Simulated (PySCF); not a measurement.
## Run report: AlBrF3 (charge −1), geometry relaxation

The run: geometry relaxation of AlBrF3, charge −1. Method and program: PBE0-D3(BJ)/def2-SVPD geometry optimisation, gas phase (PySCF 2.14.0).

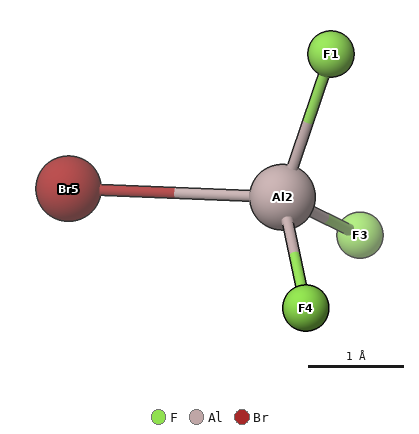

*The input geometry (ball-and-stick view, seen at a tilt; atoms are numbered from 1 in the order of the input). Sticks mark near contacts.*

### Key numbers

- outcome: converged
- total energy: −3115.232703 hartree
- point group: C3v
- hardware: 1 CPU thread, shared host
- wall time: 17 s
- peak memory: 0.6 GiB

### Input file
```
{"job": {"xc": "PBE0", "basis": "def2-SVPD", "d3": "d3bj", "grid": 2, "kind": "geom", "shake": 0.01}, "charge": -1, "multiplicity": 1, "parts": [{"atoms": "0-3", "charge": 0, "multiplicity": 1}, {"atoms": "4-4", "charge": -1, "multiplicity": 1}]}
F     -0.096617     0.853767     1.427452
Al     0.028100     0.478351    -0.204630
F      1.125868    -0.763089    -0.409366
F     -1.422801     0.041033    -0.843221
Br     0.790370     2.325217    -1.345341
```

The first line tells a small driver script what to run in PySCF; the rest is the geometry in Å.

Launch command:
```bash
OMP_NUM_THREADS=1 python <driver script> task.json out
```

### Output
```
step   0  E = -3115.22927000  max force = 0.030973
step   1  E = -3115.23259756  max force = 0.003620
step   2  E = -3115.23268603  max force = 0.001520
step   3  E = -3115.23270219  max force = 0.000205
step   4  E = -3115.23270307  max force = 0.000198
optimisation converged
```

### Trajectory as extended XYZ (Å, eV, eV/Å), 5 frames, from step=0 to step=4
```
5
Properties=species:S:1:pos:R:3:forces:R:3 step=0 energy=-84769.70621
F    -0.0966    0.8538    1.4275   -0.0978   0.1945   0.7097
Al    0.0281    0.4783   -0.2046    0.7860   0.4762   0.3139
F     1.1259   -0.7631   -0.4094    0.6995  -0.7449  -0.1162
F    -1.4228    0.0410   -0.8432   -1.5927  -0.4450  -0.6192
Br    0.7904    2.3252   -1.3453    0.2050   0.5192  -0.2882
5
Properties=species:S:1:pos:R:3:forces:R:3 step=1 energy=-84769.79675
F    -0.1183    0.8979    1.4395    0.0204  -0.0603  -0.1862
Al    0.0280    0.4975   -0.2196   -0.0325  -0.1609   0.1064
F     1.1720   -0.7605   -0.4323   -0.1624   0.1545   0.0373
F    -1.4939    0.0396   -0.8566    0.1675   0.0301   0.0677
Br    0.7864    2.3888   -1.3784    0.0069   0.0366  -0.0253
5
Properties=species:S:1:pos:R:3:forces:R:3 step=2 energy=-84769.79916
F    -0.1171    0.8942    1.4357    0.0104  -0.0159  -0.0677
Al    0.0284    0.4981   -0.2191   -0.0231  -0.0782   0.0447
F     1.1675   -0.7569   -0.4294   -0.0576   0.0613   0.0120
F    -1.4884    0.0357   -0.8532    0.0713   0.0150   0.0233
Br    0.7839    2.3922   -1.3814   -0.0010   0.0177  -0.0123
5
Properties=species:S:1:pos:R:3:forces:R:3 step=3 energy=-84769.79960
F    -0.1155    0.8934    1.4337    0.0027   0.0061   0.0051
Al    0.0286    0.4975   -0.2180   -0.0086  -0.0105   0.0019
F     1.1672   -0.7531   -0.4276    0.0070   0.0002  -0.0010
F    -1.4840    0.0309   -0.8511    0.0041  -0.0007  -0.0023
Br    0.7779    2.3945   -1.3843   -0.0052   0.0049  -0.0038
5
Properties=species:S:1:pos:R:3:forces:R:3 step=4 energy=-84769.79962
F    -0.1145    0.8944    1.4336    0.0013   0.0050   0.0085
Al    0.0288    0.4969   -0.2176   -0.0024   0.0016  -0.0029
F     1.1697   -0.7510   -0.4273    0.0102  -0.0039  -0.0007
F    -1.4827    0.0275   -0.8502   -0.0031  -0.0044  -0.0028
Br    0.7729    2.3954   -1.3860   -0.0059   0.0016  -0.0021
```

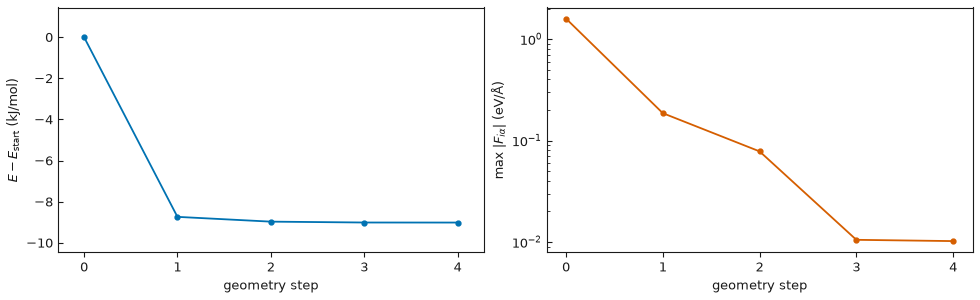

*Progress of the relaxation, step by step (steps are counted from 0).*

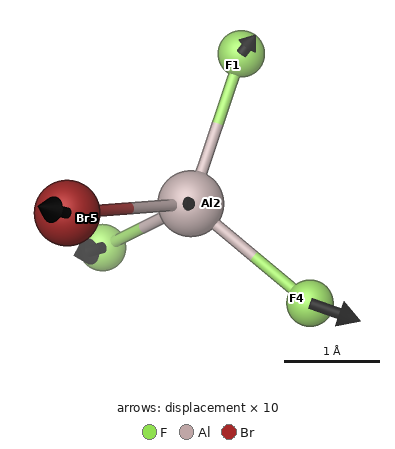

*The starting structure with the displacements as black arrows, magnified 10 times (ball-and-stick view, seen at a tilt). The two geometries are laid on each other by the best rigid fit.*

The atom that moves furthest after the best rigid fit is F4 (0.057 Å). Largest moves by element: F 0.057 Å, Br 0.048 Å, Al 0.011 Å. Among the contacts that change: Al2–F4 1.644 → 1.704 Å, Al2–Br5 2.301 → 2.350 Å, Al2–F3 1.670 → 1.704 Å, F1–Al2 1.679 → 1.704 Å. Over 4 geometry steps the energy falls by 9.01 kJ/mol. The largest force component goes from 1.6 to 0.01 eV/Å. (Atoms are counted from 1 in the order of the input.)

Hardware used: one thread of AMD EPYC 9R45. The machine was shared with other jobs.
